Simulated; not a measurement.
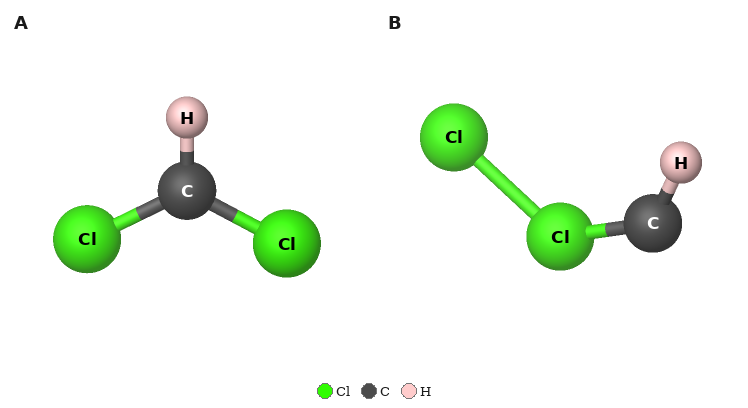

2 stationary structures of one formula. State: charge +1, singlet. Geometries: PBE0-D4/def2-TZVP. Electronic energies: RHF-CCSD(T) (frozen core)/def2-TZVPP, without zero-point energy. No frequency run is at hand to confirm each as a minimum.

**Which structure is the most stable?**

A is lowest (C2v); B lies 406.7 kJ/mol above it (Cs).

Give E(B) − E(A) in kJ/mol at these levels too: RHF-CCSD(T) (frozen core)/def2-TZVPP; r2SCAN-D4/def2-TZVPP; B3LYP-D4/def2-TZVPP; PBE0-D4/def2-TZVP; PBE-D4/def2-TZVPP; PBE0-D4/def2-TZVPP; ωB97M-V/def2-TZVPP.

| level | E(B) − E(A) (kJ/mol) |
| --- | --- |
| RHF-CCSD(T) (frozen core)/def2-TZVPP | +406.7 |
| r2SCAN-D4/def2-TZVPP | +385.0 |
| B3LYP-D4/def2-TZVPP | +393.6 |
| PBE0-D4/def2-TZVP | +408.7 |
| PBE-D4/def2-TZVPP | +367.1 |
| PBE0-D4/def2-TZVPP | +408.4 |
| ωB97M-V/def2-TZVPP | +426.9 |

Time and hardware: 14 timed runs behind this (inputs of 4 atoms) needed 0.95 to 13 s of wall time each (median 2.1 s), on 2 threads of Arm Neoverse V1. The hosts were shared, and the program was a development build.
